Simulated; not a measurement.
# WS₂: single-point calculation

WS₂ (Pn-3m, 6 atoms in the cell), computed with DFT r2SCAN, scalar-relativistic, plane waves, PAW, no spin polarisation.

The structure was made by swapping elements on the sites of another compound; it need not be a known phase. It belongs to a series of runs on one base structure; here: cuprite type (Pn-3m, No. 224). Figures and captions count atoms from 1; the log counts them from 0 in places.

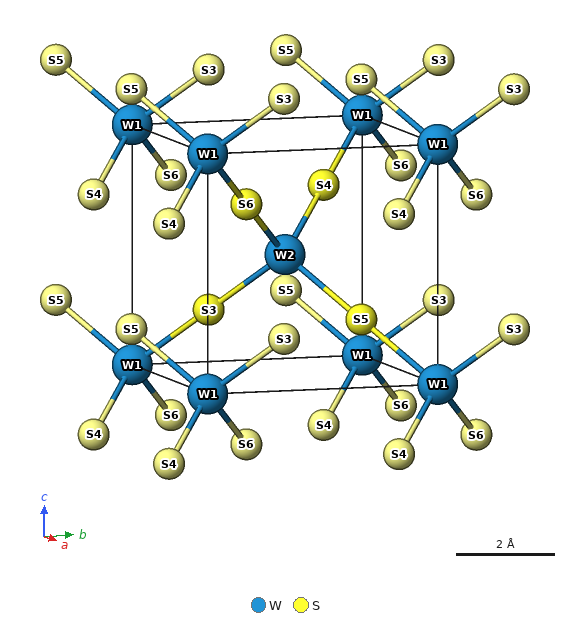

Fig. 1: The structure (ball-and-stick view of the cell of the calculation, seen slightly off an axis; neighbours outside the cell are drawn fainter; atoms are numbered from 1 in the order of the input). Near neighbours in the crystal (not all of them lie inside the picture): W has 4 S at 2.14 Å; S has 2 W at 2.14 Å.

Input file
```yaml
crystal:
  lattice:
    - [4.9494132054, 0.0, 0.0]
    - [0.0, 4.9494132054, 0.0]
    - [0.0, 0.0, 4.9494132054]
  atoms:
    - { symbol: W, position: [0.0, 0.0, 0.0] }
    - { symbol: W, position: [0.5, 0.5, 0.5] }
    - { symbol: S, position: [0.25, 0.25, 0.25] }
    - { symbol: S, position: [0.25, 0.75, 0.75] }
    - { symbol: S, position: [0.75, 0.75, 0.25] }
    - { symbol: S, position: [0.75, 0.25, 0.75] }
basis:
  ecutwfc: 500
kpoints:
  mp_grid: { grid: [4, 4, 4] }
hamiltonian:
  xc: r2scan
scf:
  occupations: { method: gaussian, width: 0.1 }
  lower_state_search: "off"
output:
  forces: true
  stress: true
  eigenvalues: true
```

Hardware: 1 thread of Intel Xeon (Granite Rapids), 192 GiB of memory available, shared host.

Launched with:
```bash
dft run input.yaml --threads 1 --pin off --max-ram 2560MiB --backend cpu --events-out ev --progress --plain --runs-dir out
```

What the program printed
```
Engine: dft, x86_64-unknown-linux-gnu
Pseudopotentials: kind: paw
Pseudopotential: W, paw, valence charge 14, recommended cutoff 500 eV (meta_gga), W.paw
Pseudopotential: S, paw, valence charge 6, recommended cutoff 500 eV (meta_gga), S.paw
Functional definition: r2SCAN
  parameter k0 = 0.174
  parameter k1 = 0.065
  parameter a1 = 4.9479
  exchange = r2scan_x(k0 = k0, k1 = k1, a1 = a1)
  correlation = r2scan_c
Crystal: 6 atoms, lattice volume = 121.244 Å³
Basis set: ecut = 500 eV, 3071 PW (Γ), exchange–correlation on 160×160×160 points (64 copies of the dense FFT grid, shifted against one another)
Bands: 32, of which v1, the nominal top of the filled ones, is band 26 counted from 1 (25 counted from 0)
Symmetry: 48 space group operations
Space group: Pn-3m (ITA 224), of the structure as read, at distance tolerance 4.9e-5 Å
k-points: 10 of 64
Non-local potential: W, projectors of the file, l = 0: 3, l = 1: 2, l = 2: 2, l = 3: 1
Non-local potential: S, projectors of the file, l = 0: 2, l = 1: 2, l = 2: 2
PAW form: soft (Blöchl's): semilocal exchange-correlation on the pseudo side does not see the compensation charge
PAW frozen core: W, regenerated for the run's functional (the file was generated under x = pbe(κ = 0.804, μ = 0.2195149727645171), c = pbe(β = 0.06672455060314922))
PAW frozen core: S, regenerated for the run's functional (the file was generated under x = pbe(κ = 0.804, μ = 0.2195149727645171), c = pbe(β = 0.06672455060314922))
PAW one-centre angular grid: W, 590 points (default); XC on 160 Gauss nodes
PAW one-centre angular grid: S, 302 points (default); XC on 160 Gauss nodes
Initial density: superposition of atomic densities (neutral atoms: chi_scale 0, normalization atom), corrected by the library's trained network
Initial wavefunctions: pseudopotential atomic-orbital guess
Functional: x = r2scan, c = r2scan; τ floored in thin density (d = 2e-4 eV/Å³)
SCF iter   1: F=-24417.665153 eV  HF=-24417.579330 eV  |F-HF|=8.58e-2  |Δ(HF+E_count)|=         —  Δρ=7.28e-3  dr2=2.89e-2  dr2_τ=1.92e-1  ethr=1.77e-3  ⟨swp⟩=5.9  Hψ=1468  notcnv=0
preconditioner: auto → Kerker (q_TF=auto, 2.369 Å⁻¹)  [metal: Δε(μ)=0.059 eV  Ē_g=8.385 eV  σ=0.100 eV  W_gap=0.30  n_scr=26 (ndim 8)  ℏωp=20.2 eV  f_vac=0.000  D(μ)=7.80/eV (n_scr^D=80)]
SCF iter   2: F=-24417.667408 eV  HF=-24417.665027 eV  |F-HF|=2.38e-3  |Δ(HF+E_count)|=   8.57e-2  Δρ=5.01e-3  dr2=1.75e-2  dr2_τ=6.49e-4  ethr=5.56e-5  ⟨swp⟩=2.7  Hψ=711  notcnv=0  defer=1
SCF iter   3: F=-24417.667510 eV  HF=-24417.670032 eV  |F-HF|=2.52e-3  |Δ(HF+E_count)|=   5.01e-3  Δρ=1.55e-3  dr2=4.21e-3  dr2_τ=7.89e-4  ethr=3.36e-5  ⟨swp⟩=2.2  Hψ=516  notcnv=0  defer=1
SCF iter   4: F=-24417.669791 eV  HF=-24417.669639 eV  |F-HF|=1.53e-4  |Δ(HF+E_count)|=   3.94e-4  Δρ=7.89e-4  dr2=5.83e-4  dr2_τ=3.24e-5  ethr=8.10e-6  ⟨swp⟩=2.1  Hψ=453  notcnv=0  defer=1
SCF iter   5: F=-24417.669905 eV  HF=-24417.669952 eV  |F-HF|=4.63e-5  |Δ(HF+E_count)|=   3.13e-4  Δρ=2.59e-4  dr2=1.41e-4  dr2_τ=1.04e-5  ethr=1.12e-6  ⟨swp⟩=2.0  Hψ=499  notcnv=0  defer=1
SCF iter   6: F=-24417.669960 eV  HF=-24417.669965 eV  |F-HF|=5.63e-6  |Δ(HF+E_count)|=   1.39e-5  Δρ=7.30e-5  dr2=1.12e-5  dr2_τ=8.79e-8  ethr=2.72e-7  ⟨swp⟩=2.1  Hψ=459  notcnv=0  defer=1
SCF iter   7: F=-24417.669961 eV  HF=-24417.669961 eV  |F-HF|=1.07e-7  |Δ(HF+E_count)|=   4.57e-6  Δρ=1.37e-5  dr2=2.80e-7  dr2_τ=4.97e-9  ethr=2.16e-8  ⟨swp⟩=2.0  Hψ=424  notcnv=0  defer=1
SCF iter   8: F=-24417.669961 eV  HF=-24417.669961 eV  |F-HF|=9.57e-10  |Δ(HF+E_count)|=   4.86e-8  Δρ=1.37e-6  dr2=1.17e-9  dr2_τ=3.85e-10  ethr=1.92e-10  ⟨swp⟩=7.8  Hψ=1339  notcnv=0
SCF 1 converged in 8 iterations: F = -24417.669961 eV  dr2 = 1.17e-9
  greatest PAW one-centre occupation: 0.999 electrons in one spin orbital (limit 2), on the W atom at site 1 (counted from 0), in its partial waves of l = 0
```

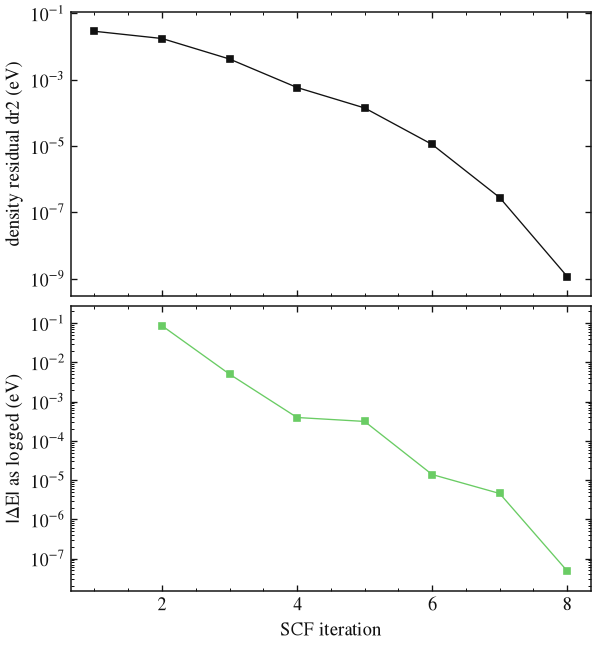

Fig. 2: Convergence of the self-consistent field: density residual dr2 and size of the energy change against the SCF iteration. The residual falls at every step.

```
SCF converged after 8 iterations
Free energy (F): -24417.669961 eV
Harris-Foulkes:  -24417.669961 eV  (|F-HF|=9.57e-10)
Internal energy: -24417.631461 eV  (E = F + TS)
E sigma→0 (E₀):  -24417.650711 eV
Entropy (-TS):   -0.038500 eV (-6.417 meV/atom)
Fermi energy:    9.580511 eV
--- Per-component energies (eV) ---
  E_band       = -516.217235
  E_kinetic    = 1347.474212
  E_local      = -3084.617836  (includes V_loc(G=0)·N_el)
  E_nonlocal   = 119.250402
  E_hartree    = 1124.116252
  E_xc         = -867.478837
  E_vxc        = -901.638555  (∫ρ·V_xc dr)
  E_paw        = -19627.165719  (= ΣΔE_a)
  E_vpaw       = -290.071781  (= ΣTr[D̂ρ^β])
  E_aug_tail   = -0.000101  (compensation charges beyond the density's cutoff)
  E_vtau       = 45.155134  (kinetic-family band-sum trace: ∫τ·v_τ [+ j·A + Jᵃ·Aᵃ] dr)
  E_ewald      = -3427.594870
  E_core_change = -1.614965  (= ΣΔE_core)
  E_smearing   = -0.038500  (= −TS)
  E_closure    = -0.000000  (closes the sum)
  Σ components = -24417.669961   (vs F -24417.669961, Δ=0.00e0)
--- Forces (eV/Å), atoms counted from 1 ---
  atom   1  W      0.00000000     0.00000000     0.00000000
  atom   2  W      0.00000000     0.00000000     0.00000000
  atom   3  S      0.00000000    -0.00000000    -0.00000000
  atom   4  S      0.00000000     0.00000000     0.00000000
  atom   5  S      0.00000000    -0.00000000     0.00000000
  atom   6  S      0.00000000     0.00000000    -0.00000000
  max |Σ_I F_I| component: 2.89e-19 eV/Å
--- Stress (GPa, compression-positive) ---
       16.503743       0.000000       0.000000
        0.000000      16.503743       0.000000
        0.000000       0.000000      16.503743
  P = ⅓ Tr σ = 16.5037 GPa (165.037 kbar)
--- Band table (eV; the first three rows and the last of 10) ---
  k-point 0: bands = ["-66.5871", "-66.5859", "-30.4362", "-30.4362", "-30.4362", "-30.4133", "-30.4133", "-30.4133", "-6.0293", "-4.1632", "-4.1632", "-4.1632", "2.4580", "3.0631", "3.0631", "3.6800", "3.6800", "3.6800", "7.0048", "7.0048", "7.0048", "7.4428", "7.4428", "7.4428", "7.9531", "7.9531", "8.3807", "8.3807", "8.3807", "13.0429", "13.0429", "14.3156"]
  k-point 1: bands = ["-66.5869", "-66.5861", "-30.4350", "-30.4350", "-30.4333", "-30.4171", "-30.4143", "-30.4143", "-5.7875", "-4.4736", "-4.1758", "-4.1758", "2.5974", "3.3648", "3.4494", "3.4620", "3.7016", "3.7016", "5.6305", "6.3033", "6.6623", "6.6623", "7.2374", "7.2374", "8.5048", "8.7980", "9.4698", "9.5270", "9.5270", "12.5271", "12.7788", "14.0455"]
  k-point 2: bands = ["-66.5865", "-66.5865", "-30.4338", "-30.4338", "-30.4257", "-30.4257", "-30.4155", "-30.4155", "-5.1644", "-5.1644", "-4.1883", "-4.1883", "2.9728", "2.9728", "3.7143", "3.7143", "4.2477", "4.2477", "4.6605", "4.6605", "6.6197", "6.6197", "6.9440", "6.9440", "9.0472", "9.0472", "11.2151", "11.2151", "11.5395", "11.5395", "11.7665", "11.7665"]
  k-point 9: bands = ["-66.5870", "-66.5860", "-30.4345", "-30.4345", "-30.4345", "-30.4166", "-30.4166", "-30.4166", "-4.8666", "-4.5566", "-4.5566", "-4.5566", "1.9805", "3.3851", "3.3851", "3.3851", "4.3779", "4.3779", "4.3779", "5.4289", "5.4289", "8.0469", "8.0469", "8.0469", "8.0688", "8.0688", "9.6600", "9.6600", "9.6600", "14.0455", "14.0455", "15.1363"]
```

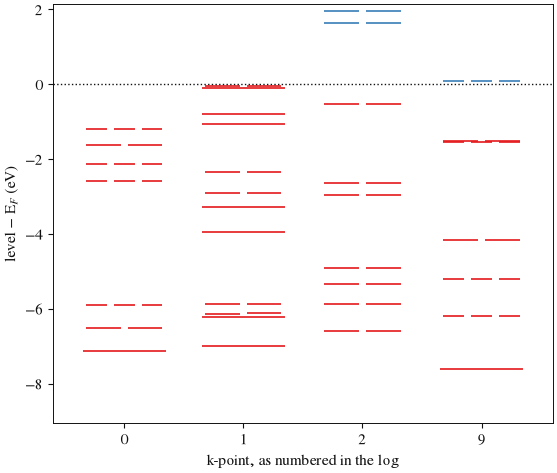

Fig. 3: Kohn–Sham levels near the Fermi level (dotted) at the few k-points that the log prints; levels within 0.02 eV of each other stand side by side. The system is metallic on the full mesh.

Summary

| quantity | value |
| --- | --- |
| outcome | converged |
| space group (tolerance 0.01 Å) | Pn-3m (224) |
| electrons treated | 52 |
| free energy | −24417.6700 eV |
| Fermi energy | 9.581 eV |
| gap on the k-point mesh | none (metallic) |
| pressure | 16.50 GPa |
| largest force (length of the vector) | under 0.001 eV/Å |
| wall time | 4 s |
| peak memory | 0.69 GiB |

Remarks

Spin–orbit coupling is left out, which matters for W. The cell is under a pressure of 16.5 GPa at this level, so it is not at its equilibrium volume.
